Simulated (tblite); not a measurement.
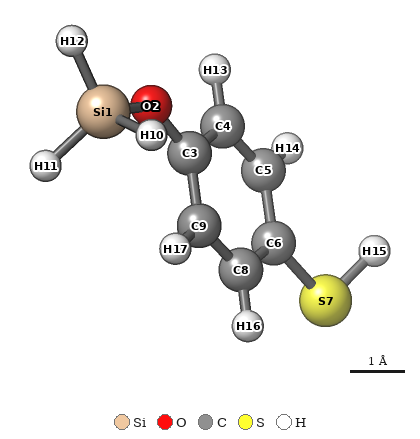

**Figure 1.** The input geometry (ball-and-stick view, seen at a tilt; atoms are numbered from 1 in the order of the input).

# C₆H₈OSSi: geometry relaxation (part 1 of 4)

The run: geometry relaxation of C₆H₈OSSi, SMILES [SiH3]Oc1ccc(S)cc1. Method and program: GFN2-xTB geometry optimisation, gas phase (tblite 0.8.0).

It belongs to a series of runs on one base structure; here: H on C replaced by SH.

### Input file
```
{"job": {"kind": "relax", "xc": "GFN2-xTB", "basis": "xTB"}, "charge": 0, "multiplicity": 1}
Si     3.269200     0.503000    -0.046300
O      1.816400     0.569900     0.762700
C      0.552800     0.186500     0.468100
C     -0.411800     0.420400     1.450200
C     -1.749100     0.063800     1.254400
C     -2.144700    -0.505100     0.031300
S     -3.833500    -0.959200    -0.256100
C     -1.175600    -0.728200    -0.953200
C      0.162100    -0.388300    -0.744300
H      3.156700     1.290900    -1.297000
H      3.584200    -0.902200    -0.395000
H      4.341300     1.063800     0.800500
H     -0.117900     0.857900     2.415500
H     -2.466300     0.240500     2.036900
H     -4.391700     0.054300     0.438600
H     -1.471100    -1.182400    -1.892900
H      0.872000    -0.573400    -1.537100
```

The first line tells a small driver script what to run in tblite; the rest is the geometry in Å.

Run on 1 CPU thread, shared host.

Command:
```bash
OMP_NUM_THREADS=1 python <driver script> task.json out
```

### Log
```
step      E/eV     max force
  0    -707.80008    0.965
  1    -707.84395    0.579
  2    -707.86505    0.511
  3    -707.88429    0.389
  4    -707.89472    0.327
  5    -707.90537    0.293
  6    -707.91778    0.306
  7    -707.93222    0.300
  8    -707.94191    0.215
  9    -707.94659    0.153
 10    -707.94877    0.135
 11    -707.95062    0.120
 12    -707.95260    0.105
 13    -707.95436    0.099
 14    -707.95599    0.110
 15    -707.95738    0.113
 16    -707.95836    0.096
 17    -707.95902    0.076
 18    -707.95970    0.084
 19    -707.96082    0.101
 20    -707.96252    0.147
 21    -707.96434    0.171
 22    -707.96602    0.154
 23    -707.96826    0.125
 24    -707.97082    0.144
 25    -707.97363    0.150
 26    -707.97576    0.136
 27    -707.97700    0.115
 28    -707.97766    0.064
 29    -707.97800    0.131
 30    -707.97863    0.048
 31    -707.97903    0.064
 32    -707.97946    0.070
 33    -707.97994    0.062
 34    -707.98050    0.064
 35    -707.98101    0.057
 36    -707.98137    0.055
 37    -707.98172    0.057
 38    -707.98210    0.054
 39    -707.98244    0.042
 40    -707.98267    0.038
 41    -707.98281    0.031
 42    -707.98295    0.031
 43    -707.98308    0.026
 44    -707.98319    0.019
 45    -707.98326    0.018
 46    -707.98332    0.015
 47    -707.98337    0.018
 48    -707.98344    0.018
 49    -707.98351    0.018
 50    -707.98356    0.017
 51    -707.98361    0.012
 52    -707.98364    0.010
 53    -707.98366    0.013
 54    -707.98368    0.018
 55    -707.98372    0.019
 56    -707.98376    0.015
 57    -707.98379    0.012
 58    -707.98381    0.012
 59    -707.98382    0.012
 60    -707.98385    0.012
 61    -707.98389    0.017
 62    -707.98395    0.018
 63    -707.98400    0.015
 64    -707.98404    0.014
 65    -707.98408    0.012
 66    -707.98411    0.013
 67    -707.98416    0.015
 68    -707.98420    0.020
 69    -707.98422    0.017
 70    -707.98425    0.012
 71    -707.98428    0.013
 72    -707.98432    0.013
 73    -707.98436    0.018
 74    -707.98441    0.020
 75    -707.98447    0.022
 76    -707.98453    0.020
 77    -707.98458    0.012
 78    -707.98462    0.013
 79    -707.98465    0.012
 80    -707.98467    0.010
 81    -707.98469    0.011
 82    -707.98470    0.008
```

### Trajectory as extended XYZ (Å, eV, eV/Å), 48 of the 83 frames kept, from step=0 to step=82
```
17
Properties=species:S:1:pos:R:3:forces:R:3 step=0 energy=-707.80008
Si    3.2692    0.5030   -0.0463   -0.3920  -0.0810  -0.1300
O     1.8164    0.5699    0.7627    0.8310  -0.1010  -0.4700
C     0.5528    0.1865    0.4681   -0.0410   0.1300  -0.0180
C    -0.4118    0.4204    1.4502   -0.6620  -0.1470   0.4030
C    -1.7491    0.0638    1.2544    0.6840  -0.0430  -0.6790
C    -2.1447   -0.5051    0.0313    0.7840   0.3500   0.4020
S    -3.8335   -0.9592   -0.2561   -0.1190   0.2270   0.0190
C    -1.1756   -0.7282   -0.9532    0.0600   0.0620   0.2870
C     0.1621   -0.3883   -0.7443   -0.5690  -0.0480   0.1970
H     3.1567    1.2909   -1.2970   -0.0200  -0.1520   0.2610
H     3.5842   -0.9022   -0.3950   -0.1190   0.2640   0.1030
H     4.3413    1.0638    0.8005   -0.5970  -0.1170   0.0150
H    -0.1179    0.8579    2.4155   -0.0750  -0.2190  -0.6300
H    -2.4663    0.2405    2.0369   -0.0820   0.0100   0.0340
H    -4.3917    0.0543    0.4386    0.1950  -0.2920  -0.0980
H    -1.4711   -1.1824   -1.8929    0.0390   0.0990   0.1520
H     0.8720   -0.5734   -1.5371    0.0840   0.0580   0.1520
17
Properties=species:S:1:pos:R:3:forces:R:3 step=2 energy=-707.86505
Si    3.2602    0.5001   -0.0523    0.0420  -0.0670  -0.1990
O     1.8342    0.5651    0.7482   -0.2120  -0.1410  -0.1580
C     0.5514    0.1920    0.4710    0.1130   0.0610  -0.0300
C    -0.4189    0.4158    1.4565    0.2110  -0.0960  -0.1570
C    -1.7384    0.0653    1.2451   -0.0180   0.1020   0.1450
C    -2.1262   -0.4976    0.0375   -0.1580   0.0190   0.0070
S    -3.8332   -0.9520   -0.2558    0.2490   0.0630  -0.0750
C    -1.1764   -0.7281   -0.9471    0.1420  -0.0180  -0.0190
C     0.1521   -0.3883   -0.7382    0.0820   0.0740   0.1460
H     3.1559    1.2862   -1.2890   -0.0290  -0.0390   0.0510
H     3.5803   -0.8939   -0.3917   -0.0660   0.0710   0.0320
H     4.3201    1.0597    0.8013   -0.5020  -0.0760   0.0610
H    -0.1203    0.8520    2.3979    0.0250   0.0100  -0.0450
H    -2.4649    0.2396    2.0329    0.0880  -0.0300  -0.1630
H    -4.3856    0.0457    0.4364    0.0850  -0.0590   0.0560
H    -1.4698   -1.1786   -1.8866   -0.0060   0.0570   0.1030
H     0.8726   -0.5710   -1.5296   -0.0480   0.0720   0.2440
17
Properties=species:S:1:pos:R:3:forces:R:3 step=3 energy=-707.88429
Si    3.2573    0.4970   -0.0607    0.0110  -0.0490  -0.1000
O     1.8362    0.5589    0.7372   -0.2320  -0.0490   0.0100
C     0.5536    0.1965    0.4721    0.0790  -0.0610  -0.1200
C    -0.4151    0.4110    1.4545    0.1600  -0.0030  -0.1080
C    -1.7350    0.0690    1.2459    0.0150   0.0040  -0.0250
C    -2.1222   -0.4940    0.0399   -0.1800  -0.0120  -0.0530
S    -3.8261   -0.9468   -0.2576    0.2350  -0.0480  -0.1460
C    -1.1735   -0.7287   -0.9450    0.0730   0.0560   0.1150
C     0.1505   -0.3861   -0.7315    0.1390   0.0300  -0.0060
H     3.1547    1.2829   -1.2839   -0.0340   0.0650  -0.1370
H     3.5766   -0.8881   -0.3894   -0.0110  -0.1200  -0.0350
H     4.2965    1.0557    0.8032   -0.3620  -0.0130   0.1420
H    -0.1207    0.8495    2.3886    0.0980   0.0960   0.1830
H    -2.4614    0.2383    2.0260   -0.0180   0.0250   0.0110
H    -4.3805    0.0401    0.4369    0.0360   0.0370   0.1250
H    -1.4693   -1.1752   -1.8807   -0.0210  -0.0090  -0.0170
H     0.8714   -0.5678   -1.5193    0.0110   0.0510   0.1610
17
Properties=species:S:1:pos:R:3:forces:R:3 step=5 energy=-707.90537
Si    3.2508    0.4907   -0.0744   -0.1070  -0.0340  -0.0420
O     1.8331    0.5508    0.7252    0.0460   0.0750   0.1230
C     0.5581    0.1979    0.4685   -0.0490  -0.0820   0.0210
C    -0.4057    0.4072    1.4510   -0.0750   0.1180   0.1220
C    -1.7291    0.0730    1.2442    0.0460  -0.0210  -0.0330
C    -2.1219   -0.4895    0.0401    0.0690   0.0270  -0.0040
S    -3.8088   -0.9428   -0.2675   -0.0600  -0.0100  -0.1040
C    -1.1684   -0.7271   -0.9378   -0.0230   0.0160  -0.0440
C     0.1526   -0.3835   -0.7256   -0.0210  -0.0550  -0.1140
H     3.1515    1.2834   -1.2871   -0.0300   0.1000  -0.2360
H     3.5722   -0.8898   -0.3892    0.0290  -0.2370  -0.0950
H     4.2505    1.0514    0.8150   -0.1670   0.0650   0.2320
H    -0.1159    0.8510    2.3860    0.1060   0.0600   0.1390
H    -2.4584    0.2387    2.0198   -0.0220   0.0650   0.0910
H    -4.3719    0.0342    0.4437    0.0630  -0.0460   0.0710
H    -1.4690   -1.1713   -1.8737    0.0150  -0.0180  -0.0240
H     0.8735   -0.5622   -1.5018    0.1800  -0.0220  -0.1040
17
Properties=species:S:1:pos:R:3:forces:R:3 step=7 energy=-707.93222
Si    3.2348    0.4789   -0.0986   -0.0120  -0.0020  -0.0310
O     1.8301    0.5454    0.7193    0.1540   0.0850   0.0970
C     0.5599    0.1937    0.4667   -0.1250   0.0240   0.2120
C    -0.3963    0.4117    1.4550   -0.1580   0.1080   0.1760
C    -1.7203    0.0783    1.2437   -0.0420   0.0240   0.0860
C    -2.1173   -0.4817    0.0395    0.2550   0.0270   0.0360
S    -3.7900   -0.9369   -0.2896   -0.2730   0.1190   0.0380
C    -1.1624   -0.7241   -0.9341   -0.0450  -0.0140  -0.1530
C     0.1563   -0.3836   -0.7257    0.0220  -0.0540  -0.0650
H     3.1443    1.2915   -1.3108   -0.0090  -0.0500  -0.0780
H     3.5681   -0.9111   -0.3973   -0.0060  -0.0510  -0.1010
H     4.1708    1.0505    0.8511   -0.0630   0.0470   0.1310
H    -0.1003    0.8580    2.3938    0.0370  -0.0350  -0.0550
H    -2.4546    0.2446    2.0171    0.0220   0.0680   0.0680
H    -4.3540    0.0211    0.4589    0.0740  -0.1660  -0.0220
H    -1.4676   -1.1676   -1.8664    0.0080  -0.0540  -0.1110
H     0.8914   -0.5564   -1.4863    0.1610  -0.0760  -0.2280
17
Properties=species:S:1:pos:R:3:forces:R:3 step=9 energy=-707.94659
Si    3.2275    0.4729   -0.1119    0.0250   0.0160   0.0420
O     1.8309    0.5465    0.7226    0.0080   0.0050   0.0110
C     0.5568    0.1912    0.4729    0.0070   0.0490   0.0570
C    -0.3971    0.4194    1.4634   -0.0310  -0.0110  -0.0100
C    -1.7188    0.0820    1.2479   -0.0540   0.0250   0.0380
C    -2.1079   -0.4777    0.0399    0.0540  -0.0250  -0.0200
S    -3.7900   -0.9293   -0.3006   -0.0160   0.0690   0.0230
C    -1.1585   -0.7225   -0.9396    0.0460   0.0050  -0.0580
C     0.1622   -0.3856   -0.7284    0.0750  -0.0060   0.0200
H     3.1399    1.2932   -1.3287    0.0040  -0.1450   0.0490
H     3.5657   -0.9257   -0.4078   -0.0400   0.1150  -0.0770
H     4.1248    1.0524    0.8769   -0.0380  -0.0010  -0.0010
H    -0.0891    0.8617    2.3994   -0.0070  -0.0200  -0.0420
H    -2.4525    0.2517    2.0205   -0.0160   0.0480   0.0510
H    -4.3420    0.0078    0.4682   -0.0120  -0.0550   0.0590
H    -1.4669   -1.1692   -1.8698    0.0090  -0.0300  -0.0900
H     0.9080   -0.5570   -1.4884   -0.0130  -0.0390  -0.0520
17
Properties=species:S:1:pos:R:3:forces:R:3 step=10 energy=-707.94877
Si    3.2278    0.4731   -0.1115    0.0000   0.0090   0.0490
O     1.8315    0.5474    0.7241   -0.0290  -0.0030   0.0140
C     0.5562    0.1919    0.4751    0.0300   0.0150  -0.0370
C    -0.3989    0.4204    1.4646    0.0170  -0.0240  -0.0410
C    -1.7202    0.0827    1.2493   -0.0400   0.0060  -0.0110
C    -2.1054   -0.4780    0.0397   -0.0140  -0.0200  -0.0240
S    -3.7918   -0.9270   -0.3007    0.0700   0.0250  -0.0160
C    -1.1572   -0.7222   -0.9423    0.0510   0.0040  -0.0170
C     0.1646   -0.3861   -0.7285    0.0480   0.0040   0.0280
H     3.1397    1.2899   -1.3294    0.0040  -0.1290   0.0400
H     3.5648   -0.9246   -0.4109   -0.0350   0.1050  -0.0700
H     4.1215    1.0529    0.8791   -0.0230   0.0030   0.0020
H    -0.0882    0.8616    2.3992   -0.0110  -0.0030  -0.0110
H    -2.4529    0.2537    2.0227   -0.0220   0.0370   0.0320
H    -4.3415    0.0053    0.4702   -0.0340  -0.0050   0.0990
H    -1.4667   -1.1705   -1.8730    0.0260  -0.0030  -0.0420
H     0.9096   -0.5585   -1.4913   -0.0360  -0.0220   0.0050
17
Properties=species:S:1:pos:R:3:forces:R:3 step=12 energy=-707.95260
Si    3.2264    0.4731   -0.1091   -0.0330   0.0100   0.0660
O     1.8316    0.5485    0.7270   -0.0510   0.0050   0.0420
C     0.5568    0.1938    0.4768    0.0120  -0.0390  -0.0940
C    -0.4008    0.4206    1.4645    0.0370  -0.0150  -0.0430
C    -1.7232    0.0847    1.2504    0.0260  -0.0140  -0.0620
C    -2.1009   -0.4787    0.0379   -0.0590   0.0190  -0.0110
S    -3.7896   -0.9208   -0.3031    0.0770   0.0010  -0.0420
C    -1.1522   -0.7217   -0.9467   -0.0060  -0.0090   0.0490
C     0.1700   -0.3872   -0.7278   -0.0290  -0.0020  -0.0180
H     3.1391    1.2769   -1.3297   -0.0010  -0.0500  -0.0260
H     3.5608   -0.9176   -0.4210   -0.0080   0.0150  -0.0580
H     4.1102    1.0540    0.8854    0.0270   0.0200   0.0290
H    -0.0869    0.8612    2.3977   -0.0190   0.0100   0.0120
H    -2.4543    0.2595    2.0271    0.0040   0.0070  -0.0450
H    -4.3412   -0.0007    0.4806   -0.0180   0.0010   0.1030
H    -1.4640   -1.1718   -1.8793    0.0620   0.0430   0.0500
H     0.9113   -0.5618   -1.4945   -0.0190  -0.0020   0.0490
17
Properties=species:S:1:pos:R:3:forces:R:3 step=14 energy=-707.95599
Si    3.2221    0.4732   -0.1041   -0.0170   0.0120   0.0350
O     1.8289    0.5493    0.7316   -0.0080   0.0100   0.0330
C     0.5576    0.1936    0.4745   -0.0290  -0.0360  -0.0090
C    -0.4002    0.4199    1.4618    0.0070   0.0140   0.0120
C    -1.7236    0.0868    1.2486    0.0380  -0.0050  -0.0370
C    -2.0986   -0.4773    0.0352   -0.0160   0.0510   0.0170
S    -3.7830   -0.9129   -0.3089   -0.0620   0.0380  -0.0090
C    -1.1479   -0.7216   -0.9476   -0.0520  -0.0150   0.0380
C     0.1736   -0.3887   -0.7285   -0.0430   0.0010  -0.0150
H     3.1380    1.2607   -1.3328   -0.0080   0.0140  -0.0470
H     3.5559   -0.9105   -0.4353    0.0090  -0.0470  -0.0240
H     4.0952    1.0563    0.8958    0.0620   0.0260   0.0350
H    -0.0863    0.8614    2.3961   -0.0250  -0.0070  -0.0280
H    -2.4545    0.2659    2.0272    0.0370  -0.0140  -0.1030
H    -4.3402   -0.0091    0.4981    0.0350  -0.0700   0.0400
H    -1.4569   -1.1700   -1.8818    0.0450   0.0350   0.0530
H     0.9132   -0.5651   -1.4937    0.0270  -0.0070   0.0080
17
Properties=species:S:1:pos:R:3:forces:R:3 step=16 energy=-707.95836
Si    3.2191    0.4743   -0.0977    0.0270   0.0000  -0.0260
O     1.8257    0.5505    0.7370    0.0360  -0.0060  -0.0130
C     0.5570    0.1917    0.4726   -0.0030   0.0030   0.0480
C    -0.3996    0.4197    1.4594   -0.0080   0.0140   0.0270
C    -1.7218    0.0881    1.2454   -0.0150   0.0090  -0.0130
C    -2.0996   -0.4740    0.0335   -0.0010   0.0230  -0.0030
S    -3.7824   -0.9057   -0.3132   -0.0900   0.0330  -0.0090
C    -1.1476   -0.7221   -0.9456   -0.0160   0.0020  -0.0170
C     0.1736   -0.3897   -0.7301    0.0150   0.0090   0.0310
H     3.1369    1.2503   -1.3368   -0.0110   0.0240   0.0030
H     3.5532   -0.9078   -0.4462    0.0020  -0.0190   0.0230
H     4.0920    1.0595    0.9037    0.0350   0.0040   0.0010
H    -0.0878    0.8613    2.3940   -0.0100  -0.0050  -0.0240
H    -2.4529    0.2692    2.0210    0.0020  -0.0020  -0.0510
H    -4.3383   -0.0183    0.5129    0.0340  -0.0710   0.0360
H    -1.4498   -1.1670   -1.8810   -0.0130  -0.0080  -0.0080
H     0.9152   -0.5679   -1.4927    0.0160  -0.0110  -0.0060
17
Properties=species:S:1:pos:R:3:forces:R:3 step=17 energy=-707.95902
Si    3.2192    0.4748   -0.0963    0.0370  -0.0040  -0.0330
O     1.8255    0.5508    0.7384    0.0370  -0.0130  -0.0230
C     0.5568    0.1911    0.4730    0.0200   0.0150   0.0410
C    -0.3997    0.4199    1.4592   -0.0120   0.0000   0.0050
C    -1.7214    0.0884    1.2441   -0.0210   0.0150  -0.0080
C    -2.1005   -0.4727    0.0329   -0.0120  -0.0020  -0.0350
S    -3.7847   -0.9035   -0.3143   -0.0450   0.0180  -0.0230
C    -1.1481   -0.7222   -0.9452    0.0160   0.0160  -0.0200
C     0.1736   -0.3897   -0.7300    0.0140   0.0000   0.0290
H     3.1365    1.2486   -1.3377   -0.0100   0.0230   0.0200
H     3.5528   -0.9077   -0.4482   -0.0010  -0.0030   0.0350
H     4.0938    1.0605    0.9052    0.0160  -0.0080  -0.0180
H    -0.0886    0.8612    2.3932   -0.0020   0.0070   0.0020
H    -2.4524    0.2698    2.0180   -0.0240   0.0080  -0.0140
H    -4.3373   -0.0220    0.5173    0.0140  -0.0450   0.0590
H    -1.4482   -1.1664   -1.8808   -0.0280  -0.0190  -0.0250
H     0.9158   -0.5689   -1.4926   -0.0010  -0.0070   0.0090
```

The GFN2-xTB geometry optimisation behind this (17 atoms in its input) took 0.84 s of wall time on one thread of Intel Xeon at 2.7 GHz, with a peak memory of 0.18 GiB. The machine was shared, so the time is rough.
